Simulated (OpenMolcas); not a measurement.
## Run report: GeHSF, excited-state calculation (part 4 of 4)

Continued. System: GeHSF. Method: CASSCF/ANO-R2, sfX2C (OpenMolcas 26.06). The geometry comes from this level: GFN2-xTB.

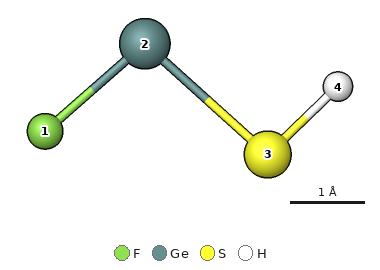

The structure as given in the input (ball-and-stick view, seen on its broad side; atoms are numbered from 1 in the order of the input). Sticks mark near contacts.

What the program printed, continued
```
++    Natural Bond Order analysis
      ---------------------------
      Based on LoProp computed density
      -------------------------------------------------------------------------------------
      Atom A       Atom B       Bond Order
      -------------------------------------------------------------------------------------
      NBO located      1.000 non-bonded electrons on atom F1
      NBO located      0.988 non-bonded electrons on atom GE2
      NBO located      0.999 non-bonded electrons on atom GE2
      NBO located      0.999 non-bonded electrons on atom GE2
      NBO located      0.999 non-bonded electrons on atom GE2
      NBO located      0.999 non-bonded electrons on atom GE2
      NBO located      1.000 non-bonded electrons on atom GE2
      NBO located      1.000 non-bonded electrons on atom GE2
      NBO located      1.000 non-bonded electrons on atom GE2
      NBO located      1.000 non-bonded electrons on atom GE2
      NBO located      1.000 non-bonded electrons on atom GE2
      NBO located      1.000 non-bonded electrons on atom GE2
      NBO located      1.000 non-bonded electrons on atom GE2
      NBO located      1.000 non-bonded electrons on atom GE2
      NBO located      1.000 non-bonded electrons on atom GE2
      NBO located      0.999 non-bonded electrons on atom S3
      NBO located      1.000 non-bonded electrons on atom S3
      NBO located      1.000 non-bonded electrons on atom S3
      NBO located      1.000 non-bonded electrons on atom S3
      NBO located      1.000 non-bonded electrons on atom S3
      The remaining    9.780 electrons are to be considered as diffuse
--

--

      Von Neumann Entropy (Root   3) =  1.35608

      Mulliken population analysis for root number:  3
      -----------------------------------------------

++    Molecular charges:
      ------------------

      Mulliken charges per centre
      ---------------------------

                F1      GE2     S3      H4
      Total    9.4890 31.7602 15.9149  0.8359

      N-E     -0.4890  0.2398  0.0851  0.1641

      Total electronic charge=   58.000000

      Total            charge=   -0.000000
--

      Expectation values of various properties for root number:  3
      -----------------------------------------------------------

++    Molecular properties:
      ---------------------

      Charge (e):
                      =   -0.0000
      Dipole Moment (debye):
      Origin of the operator (angstrom)=   -0.3309    0.0370    0.4434
                   X=  4.0801E+00               Y= -8.9396E-01               Z= -2.2188E+00           Total=  4.7296E+00
      Quadrupole Moment (debye*angstrom):
      Origin of the operator (angstrom)=   -0.3309    0.0370    0.4434
                  XX= -3.5967E+01              XY=  3.5552E-01              XZ= -2.2549E+00              YY= -3.5989E+01
                  YZ=  6.9808E-01              ZZ= -3.6075E+01
      In traceless form (debye*angstrom)
                  XX=  6.4363E-02              XY=  5.3328E-01              XZ= -3.3823E+00              YY=  3.2474E-02
                  YZ=  1.0471E+00              ZZ= -9.6836E-02
--

      LoProp population analysis for root number:  3
      -----------------------------------------------

++    LoProp analysis:
      ----------------

++    Static properties:
      ------------------

      LoProp Charges per center

                   F1       GE2      S3       H4
      Nuclear      9.0000  32.0000  16.0000   1.0000
      Electronic  -9.5214 -31.7572 -15.9237  -0.7977

      Total       -0.5214   0.2428   0.0763   0.2023
--

      Natural Bond Order analysis for root number:  3

++    Natural Bond Order analysis
      ---------------------------
      Based on LoProp computed density
      -------------------------------------------------------------------------------------
      Atom A       Atom B       Bond Order
      -------------------------------------------------------------------------------------
      NBO located      1.000 non-bonded electrons on atom F1
      NBO located      0.998 non-bonded electrons on atom GE2
      NBO located      0.999 non-bonded electrons on atom GE2
      NBO located      0.999 non-bonded electrons on atom GE2
      NBO located      0.999 non-bonded electrons on atom GE2
      NBO located      0.999 non-bonded electrons on atom GE2
      NBO located      0.999 non-bonded electrons on atom GE2
      NBO located      1.000 non-bonded electrons on atom GE2
      NBO located      1.000 non-bonded electrons on atom GE2
      NBO located      1.000 non-bonded electrons on atom GE2
      NBO located      1.000 non-bonded electrons on atom GE2
      NBO located      1.000 non-bonded electrons on atom GE2
      NBO located      1.000 non-bonded electrons on atom GE2
      NBO located      1.000 non-bonded electrons on atom GE2
      NBO located      1.000 non-bonded electrons on atom GE2
      NBO located      1.000 non-bonded electrons on atom S3
      NBO located      1.000 non-bonded electrons on atom S3
      NBO located      1.000 non-bonded electrons on atom S3
      NBO located      1.000 non-bonded electrons on atom S3
      NBO located      1.000 non-bonded electrons on atom S3
      The remaining    9.626 electrons are to be considered as diffuse
--

--

      Average orbitals are written to the RASORB file
      Natural orbitals for root   1 are written to the RASORB.1 file
      Natural orbitals for root   2 are written to the RASORB.2 file
      Natural orbitals for root   3 are written to the RASORB.3 file
      Spin density orbitals for root   1 are written to the SPDORB.1 file
      Spin density orbitals for root   2 are written to the SPDORB.2 file
      Spin density orbitals for root   3 are written to the SPDORB.3 file

--- Stop Module: rasscf /rc=_RC_ALL_IS_WELL_ ---
           step2.RasOrb.3 step2.rasscf.h5 step2.SpdOrb.1 step2.SpdOrb.2 step2.SpdOrb.3 xmldump
--- Module rasscf spent 1 minute 6 seconds ---

.##################.
.# Happy landing! #.
.##################.

    Timing: Wall=85.30 User=82.24 System=3.01
```

The run was set up as follows.

Input
```
&GATEWAY
 COORD
 4
 bohr
 F     -3.73245476     0.94131038     1.11380458
 Ge    -0.59543380    -0.09475087     1.99347209
 S      1.02793542    -0.03938189    -1.93438035
 H      3.29995314    -0.80717762    -1.17289631
 BASIS=ANO-R0
 GROUP=NoSym

&SEWARD

&RASSCF
 FILEORB=$CurrDir/step1.ScfOrb
 SPIN=1
 NACTEL=10 0 0
 INACTIVE=24
 RAS2=9
 CIROOT=3 3 1
 ORBLISTING=Nothing
>>> COPY $Project.RunFile RUNFIL1
>>> COPY $Project.RasOrb INPORB

&GATEWAY
 COORD
 4
 bohr
 F     -3.73245476     0.94131038     1.11380458
 Ge    -0.59543380    -0.09475087     1.99347209
 S      1.02793542    -0.03938189    -1.93438035
 H      3.29995314    -0.80717762    -1.17289631
 BASIS=ANO-R2
 GROUP=NoSym
 RICD

&SEWARD
>>> COPY $Project.RunFile RUNFIL2

&EXPBAS

&RASSCF
 FILEORB=$Project.ExpOrb
 SPIN=1
 NACTEL=10 0 0
 INACTIVE=24
 RAS2=9
 CIROOT=3 3 1
 ORBLISTING=Nothing
```

Launch command:
```bash
export MOLCAS_MEM=1860
pymolcas step2.inp > step2.log
```

Results in brief

| quantity | value |
| --- | --- |
| outcome | converged |
| total energy | −2596.070492 hartree |
| CASSCF energy | −2596.070492 hartree |
| basis functions | 157 |
| hardware | 1 thread of Intel Xeon (Granite Rapids), 16 GiB of memory available, shared host |
| wall time | 86 s |
| peak memory | 0.41 GiB |

Also noted for this run: an active orbital turned away from the chosen space.
